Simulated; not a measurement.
**Geometry relaxation of Si32C32F (part 1 of 3)**

System: Si32C32F (defect cell, 65 atoms in the cell).
Method: DFT, PBEsol, PAW, plane waves.

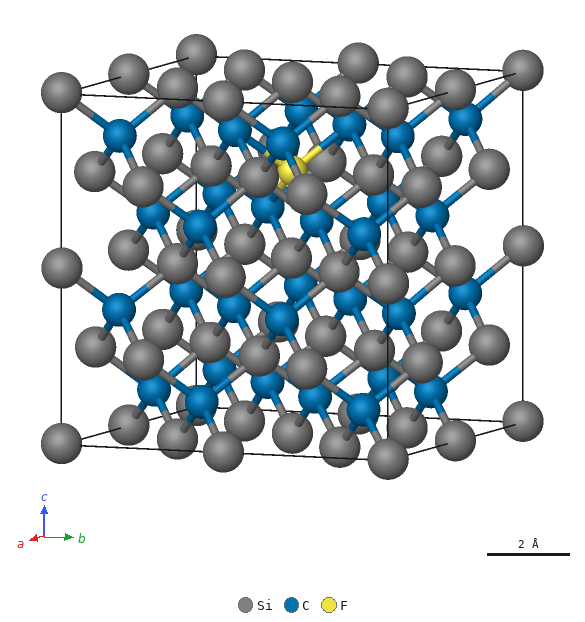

Fig. 1: The starting structure (ball-and-stick view of the cell of the calculation, seen slightly off an axis).

**Input file**
```yaml
crystal:
  lattice:
    - [8.713706, 0.000000, 0.000000]
    - [0.000000, 8.713706, 0.000000]
    - [0.000000, 0.000000, 8.713706]
  atoms:
    - { symbol: Si, position: [0.998880, 0.000245, 0.003534] }
    - { symbol: Si, position: [0.998456, 0.001350, 0.503567] }
    - { symbol: Si, position: [0.001358, 0.496795, 0.002040] }
    - { symbol: Si, position: [0.998888, 0.501202, 0.499216] }
    - { symbol: Si, position: [0.502880, 0.001350, 0.002597] }
    - { symbol: Si, position: [0.499586, 0.998991, 0.500670] }
    - { symbol: Si, position: [0.496561, 0.499791, 0.001199], spin: 0.091 }
    - { symbol: Si, position: [0.501152, 0.498378, 0.500470], spin: 0.091 }
    - { symbol: Si, position: [0.251998, 0.251779, 0.998433] }
    - { symbol: Si, position: [0.244684, 0.249947, 0.501009] }
    - { symbol: Si, position: [0.250025, 0.749114, 0.000882] }
    - { symbol: Si, position: [0.249213, 0.750589, 0.501454] }
    - { symbol: Si, position: [0.746464, 0.251037, 0.000536] }
    - { symbol: Si, position: [0.748225, 0.251400, 0.500211] }
    - { symbol: Si, position: [0.751043, 0.749845, 0.999842] }
    - { symbol: Si, position: [0.748940, 0.746662, 0.499205] }
    - { symbol: Si, position: [0.246491, 0.999357, 0.247535] }
    - { symbol: Si, position: [0.249860, 0.000431, 0.748615] }
    - { symbol: Si, position: [0.250527, 0.499933, 0.250740] }
    - { symbol: Si, position: [0.247012, 0.499518, 0.747761], spin: 0.091 }
    - { symbol: Si, position: [0.748181, 0.001049, 0.251612] }
    - { symbol: Si, position: [0.750155, 0.999097, 0.751538] }
    - { symbol: Si, position: [0.748536, 0.502452, 0.248668] }
    - { symbol: Si, position: [0.744585, 0.497704, 0.756665], spin: 0.091 }
    - { symbol: Si, position: [0.000372, 0.252028, 0.253550] }
    - { symbol: Si, position: [0.998619, 0.249668, 0.746252] }
    - { symbol: Si, position: [0.999439, 0.750924, 0.249668] }
    - { symbol: Si, position: [0.002221, 0.752625, 0.747984] }
    - { symbol: Si, position: [0.498487, 0.248275, 0.248832] }
    - { symbol: Si, position: [0.496146, 0.250683, 0.751462], spin: 0.091 }
    - { symbol: Si, position: [0.499310, 0.752118, 0.248693] }
    - { symbol: Si, position: [0.498251, 0.748891, 0.748491], spin: 0.091 }
    - { symbol: C, position: [0.123679, 0.122633, 0.123744] }
    - { symbol: C, position: [0.122358, 0.121842, 0.625610] }
    - { symbol: C, position: [0.123796, 0.627169, 0.123293] }
    - { symbol: C, position: [0.124324, 0.625624, 0.624134] }
    - { symbol: C, position: [0.622699, 0.128179, 0.122270] }
    - { symbol: C, position: [0.626006, 0.127105, 0.627300] }
    - { symbol: C, position: [0.624571, 0.622059, 0.124477] }
    - { symbol: C, position: [0.625968, 0.627655, 0.626883], spin: 0.091 }
    - { symbol: C, position: [0.373253, 0.372571, 0.127952] }
    - { symbol: C, position: [0.374905, 0.373948, 0.627983], spin: 0.091 }
    - { symbol: C, position: [0.376620, 0.874204, 0.124081] }
    - { symbol: C, position: [0.373872, 0.877784, 0.625222] }
    - { symbol: C, position: [0.874970, 0.378204, 0.125775] }
    - { symbol: C, position: [0.880407, 0.375203, 0.625154] }
    - { symbol: C, position: [0.874918, 0.873698, 0.125255] }
    - { symbol: C, position: [0.876335, 0.876180, 0.626248] }
    - { symbol: C, position: [0.376613, 0.124920, 0.377637] }
    - { symbol: C, position: [0.373287, 0.126929, 0.876288] }
    - { symbol: C, position: [0.374540, 0.626324, 0.376397] }
    - { symbol: C, position: [0.375779, 0.624260, 0.873068], spin: 0.091 }
    - { symbol: C, position: [0.874218, 0.124728, 0.376927] }
    - { symbol: C, position: [0.873008, 0.126684, 0.872441] }
    - { symbol: C, position: [0.876347, 0.624184, 0.372434] }
    - { symbol: C, position: [0.877669, 0.627944, 0.873686] }
    - { symbol: C, position: [0.126259, 0.372457, 0.376077] }
    - { symbol: C, position: [0.125789, 0.374670, 0.873499] }
    - { symbol: C, position: [0.125261, 0.875516, 0.376228] }
    - { symbol: C, position: [0.126718, 0.876777, 0.873271] }
    - { symbol: C, position: [0.626641, 0.374494, 0.371487] }
    - { symbol: C, position: [0.627155, 0.377551, 0.873490], spin: 0.091 }
    - { symbol: C, position: [0.622775, 0.877908, 0.373339] }
    - { symbol: C, position: [0.621768, 0.874020, 0.877366] }
    - { symbol: F, position: [0.499743, 0.500997, 0.749642], spin: 0.091 }
  symmetry: { detect: false }
kpoints:
  mp_grid: { grid: [1, 1, 1], shift: [0.25, 0.25, 0.25] }
hamiltonian:
  xc: pbesol
magnetization:
  spin_polarized: true
scf:
  occupations: { method: fermi_dirac, width: 0.01 }
relax:
  f_tol: 0.03
  max_steps: 80
  escape_saddle: false
  adjacent_minimum: "off"
output:
  forces: true
  eigenvalues: true
  populations: true
```

Run on 8 threads of Intel Xeon, 14 GiB of memory available, shared host.

Launch command:
```bash
dft run in.yaml --threads 8 --pin off --max-ram 13300MiB --runs-dir r --events-out ev --progress --plain
```

**Log**
```
Pseudopotentials: kind: paw
Functional definition: PBEsol
  exchange = pbesol_x
  correlation = pbesol_c
Crystal: 65 atoms, lattice volume = 661.620 Å³
Basis set: ecut = 420 eV, 13037 PW (Γ), exchange–correlation on 120×120×120 points (8 copies of the dense FFT grid, shifted against one another)
Bands: 198, of which v1, the nominal top of the filled ones, is band 132 counted from 1 (131 counted from 0)
Symmetry: 1 space group operations
k-points: 1
Non-local potential: Si, projectors of the file, l = 0: 2, l = 1: 2, l = 2: 2
Non-local potential: C, projectors of the file, l = 0: 2, l = 1: 2, l = 2: 1
Non-local potential: F, projectors of the file, l = 0: 2, l = 1: 2, l = 2: 1
PAW form: soft (Blöchl's): semilocal exchange-correlation on the pseudo side does not see the compensation charge
PAW frozen core: Si, regenerated for the run's functional, and the local potential with it (the file was generated under x = pbe(κ = 0.804, μ = 0.2195149727645171), c = pbe(β = 0.06672455060314922))
PAW frozen core: C, regenerated for the run's functional, and the local potential with it (the file was generated under x = pbe(κ = 0.804, μ = 0.2195149727645171), c = pbe(β = 0.06672455060314922))
PAW frozen core: F, regenerated for the run's functional, and the local potential with it (the file was generated under x = pbe(κ = 0.804, μ = 0.2195149727645171), c = pbe(β = 0.06672455060314922))
PAW one-centre angular grid: Si, 110 points (default); XC on 64 Gauss nodes
PAW one-centre angular grid: C, 110 points (default); XC on 64 Gauss nodes
PAW one-centre angular grid: F, 110 points (default); XC on 64 Gauss nodes
Initial density: superposition of atomic densities (chi_scale 0.1, normalization cell, long waves kept (reshape's long-wave potential 0.92 eV rms))
Starting moments: Σ|m| = 1.001 μB on 11 of 65 sites
Initial wavefunctions: pseudopotential atomic-orbital guess
Functional: x = pbesol(κ = 0.804, μ = 0.12345679012345678), c = pbesol(β = 0.046)
SCF iter   1: F=—  HF=-28685.145100 eV  |F-HF|=—  |Δ(HF+E_count)|=         —  Δρ=1.12e-1 (↑1.12e-1 ↓1.10e-1)  dr2=5.41e2  dr2_m=2.86e-2  M=0.293 μB ∫|m|=0.335 μB  β_m=0.30  ethr=3.10e-3  ⟨swp⟩=6.0  Hψ=1824  notcnv=0  defer=64
preconditioner: auto → Kerker (q_TF=auto, 2.339 Å⁻¹)  [metal: Δε(μ)=0.011 eV  Ē_g=12.856 eV  σ=0.010 eV  W_gap=0.26  n_scr=146 (ndim 8)  ℏωp=23.4 eV  f_vac=0.000  D(μ)=53.99/eV (n_scr^D=618)]
spin=Collinear: Kerker preconditioning applied to the charge; magnetization (m = ρ↑ − ρ↓) channel mixes plain (no charge-response kernel on spin).
SCF iter   2: F=—  HF=-28615.534642 eV  |F-HF|=—  |Δ(HF+E_count)|=    6.96e1  Δρ=5.30e-2 (↑5.30e-2 ↓5.07e-2)  dr2=8.79e1  dr2_m=2.10e-1  M=0.952 μB ∫|m|=0.977 μB  β_m=0.30  ethr=3.10e-3  ⟨swp⟩=4.0  Hψ=1412  notcnv=0  defer=120
preconditioner: auto → Resta (q_TF=auto, 2.339 Å⁻¹)  ε∞=4.5  [insulator: Δε(μ)=0.074 eV  Ē_g=12.434 eV  σ=0.010 eV  W_gap=0.95  n_scr=146 (ndim 8)  ℏωp=23.3 eV  f_vac=0.000  D(μ)=4.67/eV (n_scr^D=18)  ε∞_Penn≈4.5]
spin=Collinear: Resta preconditioning applied to the charge; magnetization (m = ρ↑ − ρ↓) channel mixes plain (no charge-response kernel on spin).
SCF iter   3: F=—  HF=-28596.554282 eV  |F-HF|=—  |Δ(HF+E_count)|=    1.90e1  Δρ=2.66e-2 (↑2.66e-2 ↓2.66e-2)  dr2=3.01e1  dr2_m=1.50e-1  M=1.000 μB ∫|m|=1.019 μB  β_m=0.30  ethr=3.10e-3  ⟨swp⟩=3.0  Hψ=744  notcnv=0  defer=120
SCF iter   4: F=—  HF=-28589.433482 eV  |F-HF|=—  |Δ(HF+E_count)|=    7.12e0  Δρ=1.37e-2 (↑1.18e-2 ↓1.37e-2)  dr2=5.37e0  dr2_m=7.68e-2  M=1.000 μB ∫|m|=1.023 μB  β_m=0.30  ethr=3.10e-3  ⟨swp⟩=4.0  Hψ=568  notcnv=0  defer=120
SCF iter   5: F=—  HF=-28588.518382 eV  |F-HF|=—  |Δ(HF+E_count)|=   9.15e-1  Δρ=8.66e-3 (↑6.40e-3 ↓8.66e-3)  dr2=9.30e-1  dr2_m=4.56e-2  M=1.000 μB ∫|m|=1.031 μB  β_m=0.30  ethr=2.04e-3  ⟨swp⟩=3.0  Hψ=489  notcnv=0  defer=120
SCF iter   6: F=—  HF=-28588.446545 eV  |F-HF|=—  |Δ(HF+E_count)|=   7.18e-2  Δρ=4.77e-3 (↑3.72e-3 ↓4.77e-3)  dr2=4.77e-1  dr2_m=8.91e-3  M=1.000 μB ∫|m|=1.033 μB  β_m=0.30  ethr=3.54e-4  ⟨swp⟩=3.0  Hψ=552  notcnv=0  defer=120
Mixer restart at iter 6: flushing history
spin-set hold released at iteration 6 (site moments contracting): the magnetisation degrees of freedom join the quasi-Newton model from the next iteration; the mixer history was flushed
SCF iter   7: F=—  HF=-28588.384978 eV  |F-HF|=—  |Δ(HF+E_count)|=   6.16e-2  Δρ=1.98e-3 (↑1.70e-3 ↓1.98e-3)  dr2=4.86e-2  dr2_m=7.34e-3  M=1.000 μB ∫|m|=1.040 μB  β_m=0.34  ethr=1.81e-4  ⟨swp⟩=3.0  Hψ=554  notcnv=0  defer=120
SCF iter   8: F=—  HF=-28588.384360 eV  |F-HF|=—  |Δ(HF+E_count)|=   6.18e-4  Δρ=1.34e-3 (↑1.11e-3 ↓1.34e-3)  dr2=1.85e-2  dr2_m=4.29e-3  M=1.000 μB ∫|m|=1.047 μB  β_m=0.54  ethr=1.85e-5  ⟨swp⟩=2.0  Hψ=471  notcnv=0  defer=120
SCF iter   9: F=—  HF=-28588.386725 eV  |F-HF|=—  |Δ(HF+E_count)|=   2.37e-3  Δρ=1.12e-3 (↑4.88e-4 ↓1.12e-3)  dr2=1.24e-2  dr2_m=1.72e-3  M=1.000 μB ∫|m|=1.063 μB  β_m=0.51  ethr=7.04e-6  ⟨swp⟩=3.0  Hψ=522  notcnv=0  defer=120
SCF iter  10: F=—  HF=-28588.386873 eV  |F-HF|=—  |Δ(HF+E_count)|=   1.48e-4  Δρ=5.74e-4 (↑1.25e-4 ↓5.74e-4)  dr2=1.90e-3  dr2_m=5.42e-4  M=1.000 μB ∫|m|=1.071 μB  β_m=0.57  ethr=4.73e-6  ⟨swp⟩=2.0  Hψ=376  notcnv=0  defer=120
SCF iter  11: F=—  HF=-28588.386894 eV  |F-HF|=—  |Δ(HF+E_count)|=   2.09e-5  Δρ=1.54e-4 (↑6.96e-5 ↓1.54e-4)  dr2=2.48e-4  dr2_m=3.13e-5  M=1.000 μB ∫|m|=1.074 μB  β_m=0.55  ethr=7.23e-7  ⟨swp⟩=2.0  Hψ=506  notcnv=0  defer=120
SCF iter  12: F=—  HF=-28588.386872 eV  |F-HF|=—  |Δ(HF+E_count)|=   2.21e-5  Δρ=5.34e-5 (↑2.16e-5 ↓5.34e-5)  dr2=1.72e-5  dr2_m=5.01e-6  M=1.000 μB ∫|m|=1.075 μB  β_m=0.68  ethr=8.56e-9  ⟨swp⟩=15.5  Hψ=2855  notcnv=0
SCF iter  13: F=—  HF=-28588.386872 eV  |F-HF|=—  |Δ(HF+E_count)|=   9.76e-8  Δρ=9.63e-6 (↑6.22e-6 ↓9.63e-6)  dr2=9.05e-7  dr2_m=2.26e-7  M=1.000 μB ∫|m|=1.075 μB  β_m=0.75  ethr=6.55e-9  ⟨swp⟩=4.0  Hψ=1191  notcnv=0
SCF iter  14: F=-28588.386872 eV  HF=-28588.386872 eV  |F-HF|=2.34e-8  |Δ(HF+E_count)|=   9.24e-8  Δρ=2.32e-6 (↑1.46e-6 ↓2.32e-6)  dr2=5.19e-8  dr2_m=8.05e-9  M=1.000 μB ∫|m|=1.076 μB  ethr=3.44e-10  ⟨swp⟩=3.0  Hψ=772  notcnv=0
SCF 1 converged in 14 iterations: F = -28588.386872 eV  dr2 = 5.19e-8
  greatest PAW one-centre occupation: 0.957 electrons in one spin orbital (limit 2), on the F atom at site 64 (counted from 0), in its partial waves of l = 0
relax step   1: F+E_penalty+E_count = -28588.38687176 eV  Δ(F+E_penalty+E_count) = +0.000e0 eV  max|allowed force component| = 3.517e0 eV/Å  Δτ_max = 0.0000 Å  (14 SCF iters, dr2 threshold 2.25e-5 eV, accepted)
Initial density: handed on by an earlier stage of this run
Starting moments: Σ|m| = 1.001 μB on 11 of 65 sites; this step starts from the density that it was given
Initial wavefunctions: those handed on with the density
iter 1 solved again at ethr=3.46e-4 eV; its pass at ethr=3.10e-3 eV (dr2=9.10e-1 eV) is discarded
SCF iter   1: F=—  HF=-28590.598433 eV  |F-HF|=—  |Δ(HF+E_count)|=         —  Δρ=6.00e-3 (↑4.90e-3 ↓6.00e-3)  dr2=9.17e-1  dr2_m=1.65e-2  M=1.000 μB ∫|m|=1.081 μB  β_m=0.30  ethr=3.46e-4  ⟨swp⟩=1.5  Hψ=1397  notcnv=0  defer=120
preconditioner: auto → Resta (q_TF=auto, 2.339 Å⁻¹)  ε∞=4.8  [insulator: Δε(μ)=0.333 eV  Ē_g=11.908 eV  σ=0.010 eV  W_gap=1.00  n_scr=146 (ndim 8)  ℏωp=23.3 eV  f_vac=0.000  D(μ)=0.00/eV (n_scr^D=0)  ε∞_Penn≈4.8]
spin=Collinear: Resta preconditioning applied to the charge; magnetization (m = ρ↑ − ρ↓) channel mixes plain (no charge-response kernel on spin).
SCF iter   2: F=—  HF=-28590.445436 eV  |F-HF|=—  |Δ(HF+E_count)|=   1.53e-1  Δρ=3.76e-3 (↑3.15e-3 ↓3.76e-3)  dr2=3.11e-1  dr2_m=7.22e-3  M=1.000 μB ∫|m|=1.080 μB  β_m=0.51  ethr=3.46e-4  ⟨swp⟩=2.0  Hψ=292  notcnv=0  defer=120
SCF iter   3: F=—  HF=-28590.354584 eV  |F-HF|=—  |Δ(HF+E_count)|=   9.09e-2  Δρ=1.44e-3 (↑1.21e-3 ↓1.44e-3)  dr2=3.35e-2  dr2_m=9.57e-4  M=1.000 μB ∫|m|=1.083 μB  β_m=0.50  ethr=1.18e-4  ⟨swp⟩=2.0  Hψ=552  notcnv=0  defer=120
relax step   2: F+E_penalty+E_count = -28590.34688982 eV  Δ(F+E_penalty+E_count) = -1.960e0 eV  max|allowed force component| = 1.736e0 eV/Å  Δτ_max = 0.1143 Å  (7 SCF iters, dr2 threshold 1.00e-4 eV, accepted)
preconditioner: auto → Resta (q_TF=auto, 2.339 Å⁻¹)  ε∞=4.8  [insulator: Δε(μ)=0.378 eV  Ē_g=11.909 eV  σ=0.010 eV  W_gap=1.00  n_scr=146 (ndim 8)  ℏωp=23.3 eV  f_vac=0.000  D(μ)=0.00/eV (n_scr^D=0)  ε∞_Penn≈4.8]
spin=Collinear: Resta preconditioning applied to the charge; magnetization (m = ρ↑ − ρ↓) channel mixes plain (no charge-response kernel on spin).
relax step   3: F+E_penalty+E_count = -28590.88753183 eV  Δ(F+E_penalty+E_count) = -5.406e-1 eV  max|allowed force component| = 5.420e-1 eV/Å  Δτ_max = 0.0838 Å  (7 SCF iters, dr2 threshold 1.00e-4 eV, accepted)
preconditioner: auto → Resta (q_TF=auto, 2.339 Å⁻¹)  ε∞=4.8  [insulator: Δε(μ)=0.464 eV  Ē_g=11.912 eV  σ=0.010 eV  W_gap=1.00  n_scr=146 (ndim 8)  ℏωp=23.3 eV  f_vac=0.000  D(μ)=0.00/eV (n_scr^D=0)  ε∞_Penn≈4.8]
spin=Collinear: Resta preconditioning applied to the charge; magnetization (m = ρ↑ − ρ↓) channel mixes plain (no charge-response kernel on spin).
relax step   4: F+E_penalty+E_count = -28591.06138860 eV  Δ(F+E_penalty+E_count) = -1.739e-1 eV  max|allowed force component| = 7.062e-1 eV/Å  Δτ_max = 0.1978 Å  (7 SCF iters, dr2 threshold 2.86e-5 eV, accepted)
preconditioner: auto → Resta (q_TF=auto, 2.339 Å⁻¹)  ε∞=4.8  [insulator: Δε(μ)=0.522 eV  Ē_g=11.923 eV  σ=0.010 eV  W_gap=1.00  n_scr=146 (ndim 8)  ℏωp=23.3 eV  f_vac=0.000  D(μ)=0.00/eV (n_scr^D=0)  ε∞_Penn≈4.8]
spin=Collinear: Resta preconditioning applied to the charge; magnetization (m = ρ↑ − ρ↓) channel mixes plain (no charge-response kernel on spin).
relax step   5: F+E_penalty+E_count = -28591.14931204 eV  Δ(F+E_penalty+E_count) = -8.792e-2 eV  max|allowed force component| = 9.090e-1 eV/Å  Δτ_max = 0.0547 Å  (6 SCF iters, dr2 threshold 4.86e-5 eV, accepted)
preconditioner: auto → Resta (q_TF=auto, 2.339 Å⁻¹)  ε∞=4.8  [insulator: Δε(μ)=0.490 eV  Ē_g=11.943 eV  σ=0.010 eV  W_gap=1.00  n_scr=146 (ndim 8)  ℏωp=23.3 eV  f_vac=0.000  D(μ)=0.00/eV (n_scr^D=0)  ε∞_Penn≈4.8]
spin=Collinear: Resta preconditioning applied to the charge; magnetization (m = ρ↑ − ρ↓) channel mixes plain (no charge-response kernel on spin).
relax step   6: F+E_penalty+E_count = -28591.45998735 eV  Δ(F+E_penalty+E_count) = -3.107e-1 eV  max|allowed force component| = 9.426e-1 eV/Å  Δτ_max = 0.1952 Å  (6 SCF iters, dr2 threshold 1.00e-4 eV, accepted)
preconditioner: auto → Resta (q_TF=auto, 2.339 Å⁻¹)  ε∞=4.8  [insulator: Δε(μ)=0.468 eV  Ē_g=11.963 eV  σ=0.010 eV  W_gap=1.00  n_scr=146 (ndim 8)  ℏωp=23.3 eV  f_vac=0.000  D(μ)=0.00/eV (n_scr^D=0)  ε∞_Penn≈4.8]
spin=Collinear: Resta preconditioning applied to the charge; magnetization (m = ρ↑ − ρ↓) channel mixes plain (no charge-response kernel on spin).
```

The PBEsol relaxation behind this (65 atoms in its input) took 87 s of wall time on 8 threads of Intel Xeon 6975P-C. The machine was shared, and the program was a development build.
